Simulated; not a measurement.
# Frequency calculation, with input and output: B2O2

The run: frequency calculation of B2O2 (diboron dioxide). Method and program: B3LYP/6-31G*, RKS.

The geometry was optimised with B3LYP/6-31G*. Figures and captions count atoms from 1; the log counts them from 0 in places.

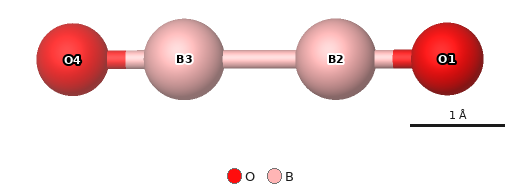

**Figure 1.** The structure as given in the input (ball-and-stick view, seen on its broad side; atoms are numbered from 1 in the order of the input). Bond lengths as drawn: B–B 1.64 Å and B–O 1.20 Å.

## Input
```yaml
crystal:
  periodic: [false, false, false]
  atoms:
    - symbol: O
      position_ang: [-0.745859, 0.461489, 1.824293]
    - symbol: B
      position_ang: [-0.302083, 0.186924, 0.738720]
    - symbol: B
      position_ang: [0.302015, -0.186861, -0.738763]
    - symbol: O
      position_ang: [0.745917, -0.461562, -1.824250]
basis:
  gaussian:
    orbitals: "6-31G*"
total_charge: 0
phonons:
  temperatures: {t_min: 298.15, t_max: 298.15, t_step: 1}
hamiltonian:
  xc: {name: B3LYP}
```

Launched with:
```bash
dft run run.yaml --threads 1 --pin off --max-ram 3480MiB --events-out events.jsonl --progress --plain --runs-dir runs
```

## Output
```
Functional definition: B3LYP
  name "B3LYP"
  parameter a0 = 0.2
  parameter ax = 0.72
  parameter ac = 0.81
  exchange = (1 - a0 - ax)*slater_x + ax*b88_x + a0*exact_x
  correlation = (1 - ac)*vwn_rpa_c + ac*lyp_c
590 factors; integrals over basis functions are off by at most 1.8e-4 eV
mean field evaluation 1: about -5438.5186 eV, gradient 7.5e1 eV
mean field evaluation 2: about -5366.6229 eV, gradient 2.0e2 eV
mean field evaluation 4: about -5448.7240 eV, gradient 4.2e0 eV
mean field evaluation 8: about -5448.7669 eV, gradient 2.0e-2 eV
mean field -5448.76685115 eV, -200.2384884731 hartree, gradient 4.1e-5 eV, S^2 0.000000; 0 other end points of the search recorded, 0 dependent functions left out
the calculation of the forces begins
reference -5448.76700200 eV, -200.2384940165 hartree; 13, 13 occupied and 47, 47 virtual orbitals, 590 factors
these checks for a lower state are left out or cut short: stability, starts, cluster_reference, orbital_swaps, neighbouring_geometries, increment
590 factors; integrals over basis functions are off by at most 1.8e-4 eV
mean field evaluation 16: about -5448.7668 eV, gradient 1.2e-1 eV
mean field -5448.76684743 eV, -200.2384883363 hartree, gradient 1.4e-6 eV, S^2 0.000000; 0 other end points of the search recorded, 0 dependent functions left out
the calculation of the forces begins
reference -5448.76699827 eV, -200.2384938796 hartree; 13, 13 occupied and 47, 47 virtual orbitals, 590 factors
these checks for a lower state are left out or cut short: stability, starts, cluster_reference, orbital_swaps, neighbouring_geometries, increment
590 factors; integrals over basis functions are off by at most 1.8e-4 eV
mean field -5448.76684691 eV, -200.2384883170 hartree, gradient 1.4e-6 eV, S^2 0.000000; 0 other end points of the search recorded, 0 dependent functions left out
the calculation of the forces begins
reference -5448.76699775 eV, -200.2384938604 hartree; 13, 13 occupied and 47, 47 virtual orbitals, 590 factors
these checks for a lower state are left out or cut short: stability, starts, cluster_reference, orbital_swaps, neighbouring_geometries, increment
590 factors; integrals over basis functions are off by at most 1.8e-4 eV
mean field evaluation 32: about -5448.7668 eV, gradient 1.1e-4 eV
mean field -5448.76684719 eV, -200.2384883275 hartree, gradient 1.4e-6 eV, S^2 0.000000; 0 other end points of the search recorded, 0 dependent functions left out
the calculation of the forces begins
reference -5448.76699803 eV, -200.2384938708 hartree; 13, 13 occupied and 47, 47 virtual orbitals, 590 factors
these checks for a lower state are left out or cut short: stability, starts, cluster_reference, orbital_swaps, neighbouring_geometries, increment
590 factors; integrals over basis functions are off by at most 1.8e-4 eV
mean field -5448.76684715 eV, -200.2384883258 hartree, gradient 1.4e-6 eV, S^2 0.000000; 0 other end points of the search recorded, 0 dependent functions left out
the calculation of the forces begins
reference -5448.76699799 eV, -200.2384938692 hartree; 13, 13 occupied and 47, 47 virtual orbitals, 590 factors
these checks for a lower state are left out or cut short: stability, starts, cluster_reference, orbital_swaps, neighbouring_geometries, increment
590 factors; integrals over basis functions are off by at most 1.8e-4 eV
mean field -5448.76656384 eV, -200.2384779143 hartree, gradient 1.1e-6 eV, S^2 0.000000; 0 other end points of the search recorded, 0 dependent functions left out
the calculation of the forces begins
reference -5448.76671472 eV, -200.2384834593 hartree; 13, 13 occupied and 47, 47 virtual orbitals, 590 factors
these checks for a lower state are left out or cut short: stability, starts, cluster_reference, orbital_swaps, neighbouring_geometries, increment
590 factors; integrals over basis functions are off by at most 1.8e-4 eV
mean field -5448.76656103 eV, -200.2384778111 hartree, gradient 2.3e-6 eV, S^2 0.000000; 0 other end points of the search recorded, 0 dependent functions left out
the calculation of the forces begins
reference -5448.76671183 eV, -200.2384833529 hartree; 13, 13 occupied and 47, 47 virtual orbitals, 590 factors
these checks for a lower state are left out or cut short: stability, starts, cluster_reference, orbital_swaps, neighbouring_geometries, increment
590 factors; integrals over basis functions are off by at most 1.8e-4 eV
mean field -5448.76683523 eV, -200.2384878878 hartree, gradient 1.5e-6 eV, S^2 0.000000; 0 other end points of the search recorded, 0 dependent functions left out
the calculation of the forces begins
reference -5448.76698607 eV, -200.2384934311 hartree; 13, 13 occupied and 47, 47 virtual orbitals, 590 factors
these checks for a lower state are left out or cut short: stability, starts, cluster_reference, orbital_swaps, neighbouring_geometries, increment
590 factors; integrals over basis functions are off by at most 1.8e-4 eV
mean field evaluation 64: about -5448.7668 eV, gradient 8.1e-5 eV
mean field -5448.76683571 eV, -200.2384879054 hartree, gradient 1.5e-6 eV, S^2 0.000000; 0 other end points of the search recorded, 0 dependent functions left out
the calculation of the forces begins
reference -5448.76698655 eV, -200.2384934487 hartree; 13, 13 occupied and 47, 47 virtual orbitals, 590 factors
these checks for a lower state are left out or cut short: stability, starts, cluster_reference, orbital_swaps, neighbouring_geometries, increment
590 factors; integrals over basis functions are off by at most 1.8e-4 eV
mean field -5448.76683541 eV, -200.2384878946 hartree, gradient 1.5e-6 eV, S^2 0.000000; 0 other end points of the search recorded, 0 dependent functions left out
the calculation of the forces begins
reference -5448.76698625 eV, -200.2384934379 hartree; 13, 13 occupied and 47, 47 virtual orbitals, 590 factors
these checks for a lower state are left out or cut short: stability, starts, cluster_reference, orbital_swaps, neighbouring_geometries, increment
590 factors; integrals over basis functions are off by at most 1.8e-4 eV
mean field -5448.76683552 eV, -200.2384878986 hartree, gradient 1.5e-6 eV, S^2 0.000000; 0 other end points of the search recorded, 0 dependent functions left out
the calculation of the forces begins
reference -5448.76698636 eV, -200.2384934420 hartree; 13, 13 occupied and 47, 47 virtual orbitals, 590 factors
these checks for a lower state are left out or cut short: stability, starts, cluster_reference, orbital_swaps, neighbouring_geometries, increment
590 factors; integrals over basis functions are off by at most 1.8e-4 eV
mean field -5448.76649212 eV, -200.2384752788 hartree, gradient 5.1e-7 eV, S^2 0.000000; 0 other end points of the search recorded, 0 dependent functions left out
the calculation of the forces begins
reference -5448.76664295 eV, -200.2384808218 hartree; 13, 13 occupied and 47, 47 virtual orbitals, 590 factors
these checks for a lower state are left out or cut short: stability, starts, cluster_reference, orbital_swaps, neighbouring_geometries, increment
590 factors; integrals over basis functions are off by at most 1.8e-4 eV
mean field -5448.76649554 eV, -200.2384754046 hartree, gradient 1.5e-6 eV, S^2 0.000000; 0 other end points of the search recorded, 0 dependent functions left out
the calculation of the forces begins
reference -5448.76664639 eV, -200.2384809483 hartree; 13, 13 occupied and 47, 47 virtual orbitals, 590 factors
Total energy: -5448.76700200 eV, -200.2384940165 hartree
Atom 0 at    -0.745859     0.461489     1.824293 Å, force    -0.000052     0.000064    -0.000085 eV/Å
Atom 1 at    -0.302083     0.186924     0.738720 Å, force     0.000133    -0.000113    -0.000111 eV/Å
Atom 2 at     0.302015    -0.186861    -0.738763 Å, force     0.000004    -0.000034     0.000204 eV/Å
Atom 3 at     0.745917    -0.461562    -1.824250 Å, force    -0.000084     0.000083    -0.000008 eV/Å
Dipole moment:    -0.000051     0.000055    -0.000035 e Å
Vibrations: 213.50 213.50 500.34 500.34 618.42 1974.45 2147.73 cm⁻¹, zero-point energy 0.382385 eV
```

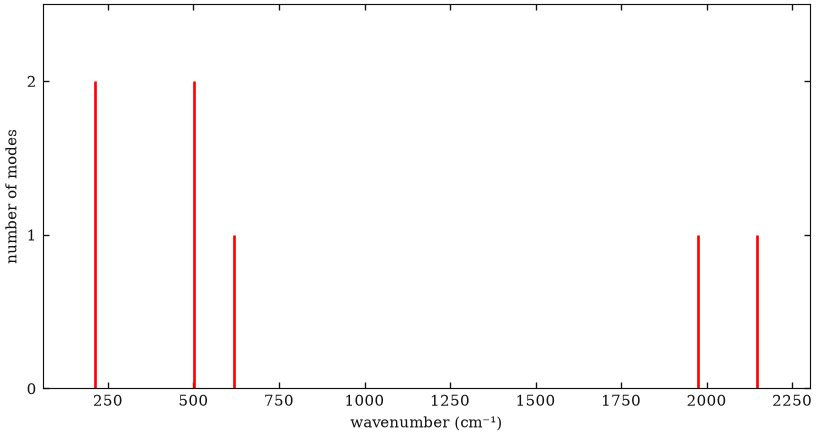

**Figure 2.** Harmonic vibrational wavenumbers from the force constants; neighbouring modes closer than 9 cm⁻¹ are counted in one stick. 7 modes from 214 to 2148 cm⁻¹, none imaginary.

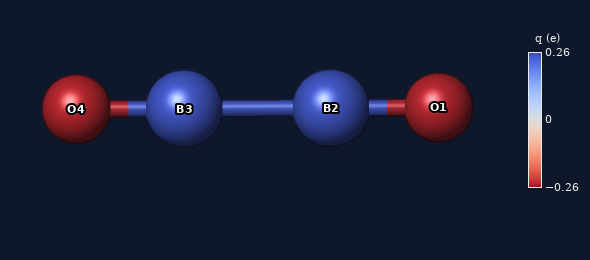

**Figure 3.** Mulliken charges, as the colour of each atom (ball-and-stick view, seen at a tilt; atoms are numbered from 1 in the order of the input). By element: O −0.24 and B +0.24 e.

## Key numbers

| quantity | value |
| --- | --- |
| outcome | converged |
| total energy | −200.238494 hartree |
| basis functions | 60 |
| largest force | 0.000 eV/Å |
| zero-point energy | 0.014052 hartree |
| dipole moment | 0.00 D |
| wavenumbers, lowest and highest | 214 and 2148 cm⁻¹ |
| hardware | 1 thread of Arm Neoverse V2, 24 GiB of memory available, shared host |
| wall time | 9.3 s |
| peak memory | 0.097 GiB |
